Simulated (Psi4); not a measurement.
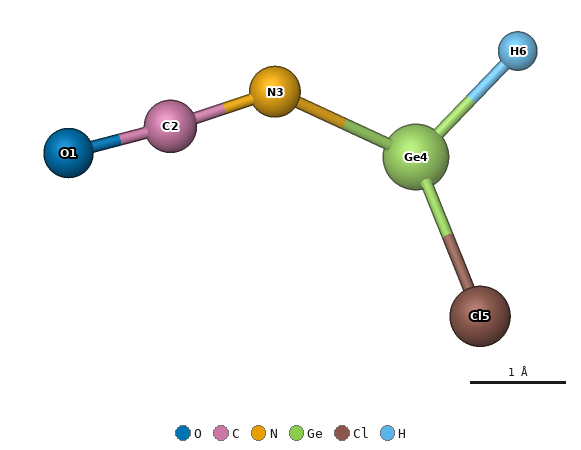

The structure as given in the input (ball-and-stick view, seen at a tilt; atoms are numbered from 1 in the order of the input). Sticks mark near contacts. Bond lengths as drawn: Cl–Ge 2.16 Å, C–N 1.21 Å, C–O 1.16 Å, Ge–H 1.55 Å and Ge–N 1.83 Å.

CHClGeNO: property calculation

The run: property calculation of CHClGeNO, multiplicity 2. Method and program: B3LYP/6-31G*, UKS (Psi4 1.11).

The geometry comes from this level: PBE0-D4/def2-TZVP.

## The input (calc.in)
```
memory 1600 mb

molecule geom {
  0 2
  O      0.024100    -1.617100    -2.245100
  C     -0.242900    -1.020000    -1.284700
  N     -0.575200    -0.454300    -0.273000
  Ge    -0.153300     1.067300     0.651100
  Cl     1.946900     0.976200     1.132800
  H     -0.957700     0.983900     1.972700
  symmetry c1
}

set reference uks
set puream true
set scf_type df
set dft_radial_points 99
set dft_spherical_points 590
set df_basis_scf cc-pvqz-jkfit
set maxiter 100

e_tot, wfn = energy('b3lyp/6-31G*', return_wfn=True)
oeprop(wfn, 'DIPOLE', 'QUADRUPOLE', 'MULLIKEN_CHARGES', 'LOWDIN_CHARGES', title='B3LYP')
```

Machine: 1 thread of AMD EPYC (Zen 5), 24 GiB of memory available, shared host.

Launch command:
```bash
psi4 calc.in calc.out -n 1
```

## The program's output
```
Psi4 1.11 release

   => Loading Basis Set <=

    Name: 6-31G*
    Role: ORBITAL
    Keyword: BASIS

         ---------------------------------------------------------
                                   SCF
                              UKS Reference
                        1 Threads,   1525 MiB Core
         ---------------------------------------------------------

  ==> Geometry <==

    Molecular point group: c1
    Full point group: C1

    Geometry (in Angstrom), charge = 0, multiplicity = 2:

       Center              X                  Y                   Z               Mass
    ------------   -----------------  -----------------  -----------------  -----------------
         O           -0.273470076690    -2.075027558997    -2.472765936411    15.994914619570
         C           -0.540470076690    -1.477927558997    -1.512365936411    12.000000000000
         N           -0.872770076690    -0.912227558997    -0.500665936411    14.003074004430
         GE          -0.450870076690     0.609372441003     0.423434063589    73.921177761000
         CL           1.649329923310     0.518272441003     0.905134063589    34.968852682000
         H           -1.255270076690     0.525972441003     1.745034063589     1.007825032230

  Running in c1 symmetry.

  Rotational constants: A =      0.15558  B =      0.04943  C =      0.03831 [cm^-1]
  Rotational constants: A =   4664.24893  B =   1481.98410  C =   1148.53153 [MHz]
  Nuclear repulsion =  387.020344748944240

  Charge       = 0
  Multiplicity = 2
  Electrons    = 71
  Nalpha       = 36
  Nbeta        = 35

  ==> Algorithm <==

  SCF Algorithm Type is DF.
  DIIS enabled.
  MOM disabled.
  Fractional occupation disabled.
  Guess Type is SAD.
  Energy threshold   = 1.00e-06
  Density threshold  = 1.00e-06
  Integral threshold = 1.00e-12

  ==> Primary Basis <==

  Basis Set: 6-31G*
    Blend: 6-31G*
    Number of shells: 40
    Number of basis functions: 94
    Number of Cartesian functions: 101
    Spherical Harmonics?: true
    Max angular momentum: 2

  ==> DFT Potential <==

   => LibXC <=

    Version 7.1.2

   => Composite Functional: B3LYP <=

    B3LYP Hyb-GGA Exchange-Correlation Functional

    Deriv               =              1
    GGA                 =           TRUE
    Meta                =          FALSE

    Exchange Hybrid     =           TRUE
    MP2 Hybrid          =          FALSE

   => Exchange Functionals <=

    0.0800   Slater exchange
    0.7200         Becke 88

   => Exact (HF) Exchange <=

    0.2000               HF

   => Correlation Functionals <=

    0.1900   Vosko, Wilk & Nusair (VWN5_RPA)
    0.8100   Lee, Yang & Parr

   => LibXC Density Thresholds  <==

    XC_HYB_GGA_XC_B3LYP:  1.00E-15

   => Molecular Quadrature <=

    Radial Scheme          =       TREUTLER
    Pruning Scheme         =           NONE
    Nuclear Scheme         =       TREUTLER

    Blocking Scheme        =         OCTREE
    BS radius alpha        =              1
    Pruning alpha          =              1
    Radial Points          =             99
    Spherical Points       =            590
    Total Points           =         333882
    Total Blocks           =           2475
    Max Points             =            256
    Max Functions          =             90
    Weights Tolerance      =       1.00E-15

   => Loading Basis Set <=

    Name: CC-PVQZ-JKFIT
    Role: JKFIT
    Keyword: DF_BASIS_SCF

  ==> Integral Setup <==

  DFHelper Memory: AOs need 0.052 GiB; user supplied 0.512 GiB.
  SCF_SUBTYPE=INCORE selected. In-core MEM_DF algorithm will be used.
  Using in-core AOs.

  ==> MemDFJK: Density-Fitted J/K Matrices <==

    J tasked:                   Yes
    K tasked:                   Yes
    wK tasked:                   No
    Memory [MiB]:               524
    Algorithm:                 Core
    Schwarz Cutoff:           1E-12
    Mask sparsity (%):       6.3151
    Fitting Condition:        1E-10

   => Auxiliary Basis Set <=

  Basis Set: CC-PVQZ-JKFIT
    Blend: CC-PVQZ-JKFIT
    Number of shells: 189
    Number of basis functions: 735
    Number of Cartesian functions: 973
    Spherical Harmonics?: true
    Max angular momentum: 5

  Cached 100.0% of DFT collocation blocks in 0.605 [GiB].

  Minimum eigenvalue in the overlap matrix is 2.9457324457E-03.
  Reciprocal condition number of the overlap matrix is 7.1552135961E-04.
    Using symmetric orthogonalization.

  ==> Pre-Iterations <==

  SCF Guess: Superposition of Atomic Densities via on-the-fly atomic UHF (no occupation information).

   -------------------------
    Irrep   Nso     Nmo
   -------------------------
     A         94      94
   -------------------------
    Total      94      94
   -------------------------

  ==> Iterations <==

                           Total Energy        Delta E     RMS |[F,P]|

   @DF-UKS iter SAD: -2702.13006730097277   -2.70213e+03   0.00000e+00
   @DF-UKS iter   1: -2704.13252335534617   -2.00246e+00   2.93398e-02 DIIS/ADIIS
   @DF-UKS iter   2: -2701.68532815790923    2.44720e+00   5.17134e-02 DIIS/ADIIS
   @DF-UKS iter   3: -2705.61132123511243   -3.92599e+00   4.58842e-03 DIIS/ADIIS
   @DF-UKS iter   4: -2705.58280865257893    2.85126e-02   4.58238e-03 DIIS/ADIIS
   @DF-UKS iter   5: -2705.65986715147392   -7.70585e-02   7.41594e-04 DIIS/ADIIS
   @DF-UKS iter   6: -2705.66215621231322   -2.28906e-03   1.62987e-04 DIIS/ADIIS
   @DF-UKS iter   7: -2705.66225864910029   -1.02437e-04   7.98229e-05 DIIS
   @DF-UKS iter   8: -2705.66228525137694   -2.66023e-05   1.48148e-05 DIIS
   @DF-UKS iter   9: -2705.66228665331209   -1.40194e-06   6.50306e-06 DIIS
   @DF-UKS iter  10: -2705.66228694946312   -2.96151e-07   2.11006e-06 DIIS
   @DF-UKS iter  11: -2705.66228697676297   -2.72998e-08   6.62283e-07 DIIS
  Energy and wave function converged.

  ==> Post-Iterations <==

   Electrons on quadrature grid:
      Nalpha   =   35.9999998294 ; deviation = -1.706e-07
      Nbeta    =   34.9999998263 ; deviation = -1.737e-07
      Ntotal   =   70.9999996557 ; deviation = -3.443e-07

   @Spin Contamination Metric:   2.263954110E-03
   @S^2 Expected:                7.500000000E-01
   @S^2 Observed:                7.522639541E-01
   @S   Expected:                5.000000000E-01
   @S   Observed:                5.000000000E-01

    Orbital Energies [Eh]
    ---------------------

    Alpha Occupied:

       1A   -398.792667     2A   -101.530853     3A    -49.867824
       4A    -44.392326     5A    -44.391516     6A    -44.390743
       7A    -19.213137     8A    -14.368315     9A    -10.340747
      10A     -9.464055    11A     -7.225413    12A     -7.218865
      13A     -7.217961    14A     -6.299644    15A     -4.471391
      16A     -4.470301    17A     -4.467334    18A     -1.276751
      19A     -1.274406    20A     -1.272244    21A     -1.271087
      22A     -1.270287    23A     -1.126803    24A     -0.951309
      25A     -0.832383    26A     -0.623034    27A     -0.520342
      28A     -0.482150    29A     -0.477235    30A     -0.464828
      31A     -0.404997    32A     -0.358721    33A     -0.342170
      34A     -0.330728    35A     -0.314979    36A     -0.244624

    Alpha Virtual:

      37A     -0.029328    38A     -0.003170    39A      0.027969
      40A      0.057441    41A      0.066226    42A      0.113315
      43A      0.138115    44A      0.164824    45A      0.194192
      46A      0.232717    47A      0.363271    48A      0.379864
      49A      0.397070    50A      0.419627    51A      0.465053
      52A      0.479710    53A      0.482239    54A      0.525942
      55A      0.543071    56A      0.573881    57A      0.628344
      58A      0.712312    59A      0.783280    60A      0.791318
      61A      0.821762    62A      0.845789    63A      0.863339
      64A      0.865042    65A      0.922337    66A      0.935972
      67A      0.960861    68A      1.021791    69A      1.034454
      70A      1.056095    71A      1.124367    72A      1.206308
      73A      1.394340    74A      1.411247    75A      1.423604
      76A      1.439658    77A      1.566068    78A      1.745872
      79A      1.812197    80A      1.910616    81A      2.025955
      82A      2.031415    83A      2.091753    84A      2.176970
      85A      2.617800    86A      2.925565    87A      2.929750
      88A      2.960421    89A      3.234976    90A      3.292630
      91A      3.308208    92A      3.328010    93A      3.411050
      94A      3.455922

    Beta Occupied:

       1A   -398.791507     2A   -101.529863     3A    -49.867129
       4A    -44.391285     5A    -44.390699     6A    -44.390021
       7A    -19.211924     8A    -14.366699     9A    -10.340394
      10A     -9.463112    11A     -7.223465    12A     -7.217411
      13A     -7.217200    14A     -6.297518    15A     -4.469878
      16A     -4.467675    17A     -4.465498    18A     -1.274815
      19A     -1.272445    20A     -1.269096    21A     -1.268525
      22A     -1.267383    23A     -1.124675    24A     -0.946270
      25A     -0.826236    26A     -0.612569    27A     -0.517381
      28A     -0.476074    29A     -0.473810    30A     -0.455193
      31A     -0.391647    32A     -0.346437    33A     -0.337068
      34A     -0.321657    35A     -0.312819

    Beta Virtual:

      36A     -0.153296    37A     -0.021708    38A      0.007608
      39A      0.032864    40A      0.066952    41A      0.076419
      42A      0.118431    43A      0.146219    44A      0.176373
      45A      0.200408    46A      0.237911    47A      0.369065
      48A      0.390655    49A      0.413348    50A      0.424326
      51A      0.472881    52A      0.484409    53A      0.494143
      54A      0.533746    55A      0.546858    56A      0.578407
      57A      0.638877    58A      0.718639    59A      0.786573
      60A      0.794093    61A      0.824289    62A      0.850507
      63A      0.868128    64A      0.871369    65A      0.929158
      66A      0.939029    67A      0.967840    68A      1.032239
      69A      1.037421    70A      1.067641    71A      1.126930
      72A      1.213787    73A      1.397067    74A      1.413179
      75A      1.426182    76A      1.442693    77A      1.568533
      78A      1.749975    79A      1.815873    80A      1.912239
      81A      2.028620    82A      2.034116    83A      2.094240
      84A      2.180891    85A      2.620570    86A      2.927426
      87A      2.930964    88A      2.963315    89A      3.238254
      90A      3.298720    91A      3.315542    92A      3.336880
      93A      3.417127    94A      3.461254

    Final Occupation by Irrep:
              A
    DOCC [    35 ]
    SOCC [     1 ]
    NA   [    36 ]
    NB   [    35 ]

  @DF-UKS Final Energy: -2705.66228697676297

   => Energetics <=

    Nuclear Repulsion Energy =            387.0203447489442397
    One-Electron Energy =               -4528.5803948825669067
    Two-Electron Energy =                1539.4871056334852710
    DFT Exchange-Correlation Energy =    -103.5893424766256743
    Empirical Dispersion Energy =           0.0000000000000000
    VV10 Nonlocal Energy =                  0.0000000000000000
    Total Energy =                      -2705.6622869767634256

  UHF NO Occupations:
  HONO-2 :   34  A 1.9997579
  HONO-1 :   35  A 1.9993170
  HONO-0 :   36  A 1.0000000
  LUNO+0 :   37  A 0.0006830
  LUNO+1 :   38  A 0.0002421
  LUNO+2 :   39  A 0.0000953
  LUNO+3 :   40  A 0.0000339

Computation Completed

Properties will be evaluated at   0.000000,   0.000000,   0.000000 [a0]

Properties computed using the SCF density matrix

 Multipole Moments:

 ------------------------------------------------------------------------------------
     Multipole            Electronic (a.u.)      Nuclear  (a.u.)        Total (a.u.)
 ------------------------------------------------------------------------------------

 L = 1.  Multiply by 2.5417464519 to convert [e a0] to [Debye]
 Dipole X            :         -2.1247442            1.5411181           -0.5836262
 Dipole Y            :          6.2522680           -5.7010329            0.5512351
 Dipole Z            :          3.5013002           -3.1724372            0.3288630
 Magnitude           :                                                    0.8675428

 ------------------------------------------------------------------------------------

	total time  =         11 seconds =       0.18 minutes

Properties will be evaluated at   0.000000,   0.000000,   0.000000 [a0]

Properties computed using the B3LYP density matrix

 Multipole Moments:

 ------------------------------------------------------------------------------------
     Multipole            Electronic (a.u.)      Nuclear  (a.u.)        Total (a.u.)
 ------------------------------------------------------------------------------------

 L = 1.  Multiply by 2.5417464519 to convert [e a0] to [Debye]
 Dipole X            :         -2.1247442            1.5411181           -0.5836262
 Dipole Y            :          6.2522680           -5.7010329            0.5512351
 Dipole Z            :          3.5013002           -3.1724372            0.3288630
 Magnitude           :                                                    0.8675428

 L = 2.  Multiply by 1.3450342976 to convert [e a0^2] to [Debye ang]
 Quadrupole XX       :       -256.3101548          221.4371929          -34.8729620
 Quadrupole XY       :        -72.6239314           71.3675265           -1.2564049
 Quadrupole XZ       :       -109.7729822          108.7456579           -1.0273243
 Quadrupole YY       :       -285.5638467          250.3399123          -35.2239343
 Quadrupole YZ       :       -269.1060682          267.1373771           -1.9686911
 Quadrupole ZZ       :       -347.2542966          311.0573139          -36.1969827
 Traceless XX        :         40.0659445          -39.5076135            0.5583310
 Traceless YY        :         10.8122527          -10.6048941            0.2073586
 Traceless ZZ        :        -50.8781972           50.1125075           -0.7656897

 ------------------------------------------------------------------------------------
  Mulliken Charges: (a.u.)
   Center  Symbol    Alpha    Beta     Spin     Total
       1     O     4.17936  4.13567  0.04370 -0.31503
       2     C     2.73773  2.71801  0.01972  0.54425
       3     N     3.72009  3.66809  0.05199 -0.38818
       4    GE    16.19511 15.55456  0.64055  0.25033
       5    CL     8.63077  8.52863  0.10214 -0.15940
       6     H     0.53693  0.39503  0.14190  0.06803

   Total alpha = 36.00000, Total beta = 35.00000, Total charge =  0.00000

  Lowdin Charges: (a.u.)
   Center  Symbol    Alpha    Beta     Spin     Total
       1     O     4.06798  4.02594  0.04203 -0.09392
       2     C     2.92648  2.89931  0.02716  0.17421
       3     N     3.64774  3.59330  0.05443 -0.24104
       4    GE    16.23228 15.57162  0.66066  0.19609
       5    CL     8.59812  8.48868  0.10944 -0.08679
       6     H     0.52741  0.42114  0.10627  0.05145

  Total alpha = 36.00000, Total beta = 35.00000, Total charge =  0.00000

    Psi4 run time: 0:00:10.95
```

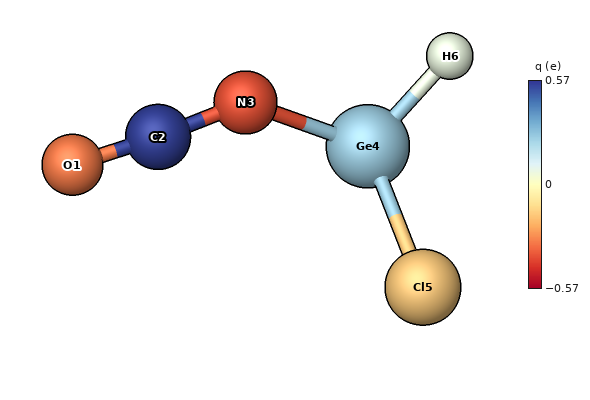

Mulliken charges, as the colour of each atom (ball-and-stick view, seen at a tilt; atoms are numbered from 1 in the order of the input; Mulliken charges depend strongly on the basis). By element: O −0.32, C +0.54, N −0.39, Ge +0.25, Cl −0.16 and H +0.07 e.

## Summary

- outcome: converged
- total energy: −2705.662287 hartree
- basis functions: 94
- ⟨S²⟩: 0.752
- dipole moment: 2.21 D
- wall time: 12 s
- peak memory: 0.91 GiB
